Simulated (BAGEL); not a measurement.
# C3HNS (SMILES N#CC=C=S): HF/3-21G (density fitting with qzvpp-jkfit)

What is the vertical ionisation energy of C3HNS at HF/3-21G (density fitting with qzvpp-jkfit)? 

The calculation is run with BAGEL 1.2.2.

3 further runs of the same task are left out: 1 that didn't finish, 2 set aside as unsound or not needed.

## Step 1: The structure to begin with

C3HNS: 6 atoms, total charge 0, spin state singlet. As SMILES, `N#CC=C=S`. The coordinates come from a GFN2-xTB relaxation.

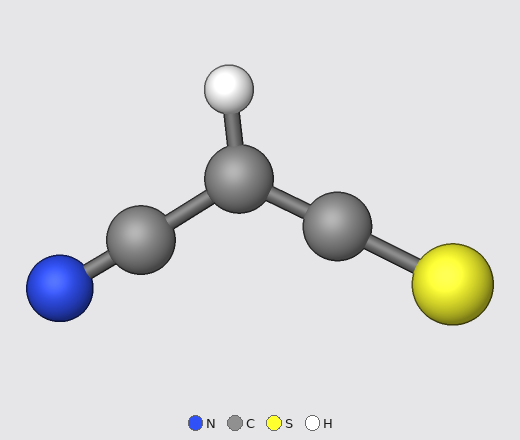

Viewed from a chosen angle; nitrogen blue, carbon grey, sulfur yellow, hydrogen white.

## Step 2: A single-point energy at HF/3-21G (density fitting with qzvpp-jkfit)

Input file hf.json:

```json
{ "bagel": [

{
  "title": "molecule",
  "basis": "3-21g",
  "df_basis": "qzvpp-jkfit",
  "angstrom": true,
  "geometry": [
    { "atom": "N", "xyz": [    1.152750,   -1.958900,    0.707720 ] },
    { "atom": "C", "xyz": [    0.658840,   -0.939350,    0.532730 ] },
    { "atom": "C", "xyz": [    0.063240,    0.317710,    0.344340 ] },
    { "atom": "C", "xyz": [   -0.634350,    0.608850,   -0.724800 ] },
    { "atom": "S", "xyz": [   -1.451100,    0.933140,   -1.997220 ] },
    { "atom": "H", "xyz": [    0.210620,    1.038540,    1.137220 ] }
  ]
},
{ "title": "hf" },
{ "title": "print", "file": "orbitals.molden", "orbitals": true }

]}
```

Command:

```console
$ BAGEL_NUM_THREADS=1 BAGEL hf.json > hf.out
```

What it wrote:

```text
* using 1 threads per process

  ===============================================================
  ===============================================================

  *** Geometry ***

  { "atom" : "N", "xyz" : [      2.178382,     -3.701785,      1.337397 ] },
  { "atom" : "C", "xyz" : [      1.245027,     -1.775114,      1.006714 ] },
  { "atom" : "C", "xyz" : [      0.119506,      0.600385,      0.650708 ] },
  { "atom" : "C", "xyz" : [     -1.198748,      1.150560,     -1.369673 ] },
  { "atom" : "S", "xyz" : [     -2.742182,      1.763379,     -3.774199 ] },
  { "atom" : "H", "xyz" : [      0.398014,      1.962556,      2.149034 ] },

  Number of auxiliary basis functions:      448

  Since a DF basis is specified, we compute 2- and 3-index integrals:
    o Being stored without compression. Storage requirement is 0.009 GB

  Number of basis functions:       51
  Number of electrons      :       42

    * METHOD: MOLECULE                             0.33

  *** RHF ***

  === Nuclear Repulsion ===
   156.7608609622

      * DIIS with orbital gradients will be used.

  === RHF iteration (3-21g) ===
      0       -563.01184223          0.02532506           0.05
      1       -563.07353443          0.02404252           0.05
      2       -563.17827524          0.00291171           0.05
      3       -563.18176123          0.00121862           0.05
      4       -563.18245348          0.00036510           0.05
      5       -563.18253818          0.00013298           0.05
      6       -563.18255050          0.00006690           0.05
      7       -563.18255421          0.00002772           0.05
      8       -563.18255477          0.00001154           0.05
      9       -563.18255492          0.00000468           0.05
     10       -563.18255493          0.00000309           0.06
     11       -563.18255493          0.00000141           0.05
     12       -563.18255493          0.00000059           0.05
     13       -563.18255493          0.00000034           0.05
     14       -563.18255493          0.00000019           0.05
     15       -563.18255493          0.00000009           0.05
     16       -563.18255493          0.00000005           0.06
     17       -563.18255493          0.00000004           0.06
     18       -563.18255493          0.00000001           0.06
     19       -563.18255493          0.00000001           0.06
    * SCF iteration converged.

    * Permanent dipole moment:
           (    0.488736,    -1.242240,     0.002360) a.u.

    * METHOD: HF                                   1.27

    * METHOD: PRINT                                0.01

  ===============================================================
```

Wall time 2.2 s (1 thread of Intel Xeon at 2.50GHz (Skylake/Cascade Lake), shared host).

## Step 3: The doublet cation at the same level

Input file input.json:

```json
{ "bagel": [

{
  "title": "molecule",
  "basis": "3-21g",
  "df_basis": "qzvpp-jkfit",
  "angstrom": "true",
  "geometry": [
    { "atom": "N", "xyz": [    1.152750,   -1.958900,    0.707720 ] },
    { "atom": "C", "xyz": [    0.658840,   -0.939350,    0.532730 ] },
    { "atom": "C", "xyz": [    0.063240,    0.317710,    0.344340 ] },
    { "atom": "C", "xyz": [   -0.634350,    0.608850,   -0.724800 ] },
    { "atom": "S", "xyz": [   -1.451100,    0.933140,   -1.997220 ] },
    { "atom": "H", "xyz": [    0.210620,    1.038540,    1.137220 ] }
  ]
},
{ "title": "uhf", "charge": 1, "nopen": 1 },
{ "title": "print", "file": "orbitals.molden", "orbitals": "true" }

]}
```

Command:

```console
$ BAGEL_NUM_THREADS=1 BAGEL input.json > input.out
```

What it wrote:

```text
* using 1 threads per process

  ===============================================================
  ===============================================================

  *** Geometry ***

  { "atom" : "N", "xyz" : [      2.178382,     -3.701785,      1.337397 ] },
  { "atom" : "C", "xyz" : [      1.245027,     -1.775114,      1.006714 ] },
  { "atom" : "C", "xyz" : [      0.119506,      0.600385,      0.650708 ] },
  { "atom" : "C", "xyz" : [     -1.198748,      1.150560,     -1.369673 ] },
  { "atom" : "S", "xyz" : [     -2.742182,      1.763379,     -3.774199 ] },
  { "atom" : "H", "xyz" : [      0.398014,      1.962556,      2.149034 ] },

  Number of auxiliary basis functions:      448

  Since a DF basis is specified, we compute 2- and 3-index integrals:
    o Being stored without compression. Storage requirement is 0.009 GB

  Number of basis functions:       51
  Number of electrons      :       42

    * METHOD: MOLECULE                             0.36

  *** Open-shell HF ***

  === Nuclear Repulsion ===
   156.7608609622

      * DIIS with orbital gradients will be used.

  === UHF iteration (3-21g) ===
      0       -562.63899887          0.05541700           0.12
      1       -562.70234549          0.05667946           0.10
      2       -562.69300155          0.06093201           0.10
      3       -562.86292768          0.00238596           0.10
      4       -562.86682892          0.00104212           0.12
      5       -562.86864379          0.00077714           0.12
      6       -562.86989881          0.00064233           0.13
      7       -562.87186668          0.00051376           0.13
      8       -562.87388175          0.00029383           0.13
      9       -562.87448422          0.00022197           0.12
     10       -562.87469154          0.00015236           0.12
     11       -562.87539331          0.00016724           0.12
     12       -562.87561245          0.00015304           0.12
     13       -562.87608375          0.00012811           0.12
     14       -562.87671872          0.00010640           0.12
     15       -562.87674576          0.00004632           0.12
     16       -562.87674894          0.00004421           0.12
     17       -562.87674669          0.00003574           0.12
     18       -562.87675376          0.00001334           0.13
     19       -562.87675435          0.00001254           0.13
     20       -562.87675415          0.00000943           0.09
     21       -562.87675531          0.00000816           0.11
     22       -562.87675603          0.00000497           0.11
     23       -562.87675626          0.00000371           0.12
     24       -562.87675651          0.00000200           0.10
     25       -562.87675655          0.00000096           0.09
     26       -562.87675656          0.00000071           0.10
     27       -562.87675657          0.00000051           0.12
     28       -562.87675658          0.00000037           0.12
     29       -562.87675658          0.00000033           0.12
     30       -562.87675659          0.00000013           0.12
     31       -562.87675659          0.00000007           0.12
     32       -562.87675659          0.00000006           0.12
     33       -562.87675659          0.00000004           0.12
     34       -562.87675659          0.00000003           0.12
     35       -562.87675659          0.00000001           0.12
    * SCF iteration converged.

    * S^2 (UHF) is 1.3005

    * Permanent dipole moment:
           (    1.040565,    -1.786537,     0.626783) a.u.

    * METHOD: UHF                                  4.42

    * METHOD: PRINT                                0.01

  ===============================================================
```

Wall time 5.4 s (1 thread of Intel Xeon at 2.50GHz (Skylake/Cascade Lake), shared host).

## Step 4: What came out

Level: HF/3-21G (density fitting with qzvpp-jkfit).

| quantity | value |
| --- | --- |
| singlet C3HNS: total energy | -563.18255 Eh |
| singlet C3HNS: dipole moment | 3.39 D |
| singlet C3HNS: HOMO energy | -9.63 eV |
| singlet C3HNS: LUMO energy | 0.71 eV |
| singlet C3HNS: HOMO–LUMO gap | 10.34 eV |
| doublet cation: total energy | -562.87676 Eh |
| doublet cation: ⟨S²⟩ | 1.300 |
| vertical ionisation energy (to the doublet cation) | 8.321 eV |

Removing an electron at fixed nuclei costs 8.32 eV (803 kJ/mol). −ε(HOMO) before ionisation, 9.63 eV, is 1.31 eV above this ionisation energy. ⟨S²⟩ (doublet cation) is 1.30 where a pure doublet has 0.75: the reference is spin-contaminated.
